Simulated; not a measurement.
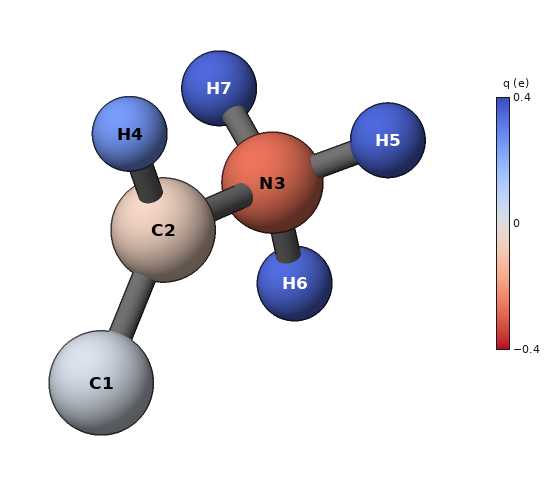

Atoms are coloured by their Mulliken charges. The species has charge +1 and is a spin singlet. The geometry was computed by an optimisation with PBE0-D4/def2-TZVP. No frequency run is at hand to confirm it as a minimum. Properties computed with RKS PBE0-D4/def2-TZVP.

Give the Mulliken charges atom by atom.

| atom | value (e) |
| --- | --- |
| C1 | 0.03 |
| C2 | −0.06 |
| N3 | −0.27 |
| H4 | 0.25 |
| H5 | 0.35 |
| H6 | 0.35 |
| H7 | 0.35 |

Mulliken values depend strongly on the basis set and can even reverse the polarity of a bond.

Timing: the PBE0-D4/def2-TZVP run behind this (7 atoms in its input) took 11 s of wall time on 2 threads of Arm Neoverse V2. The host was shared, so the time is rough. The program was a development build.
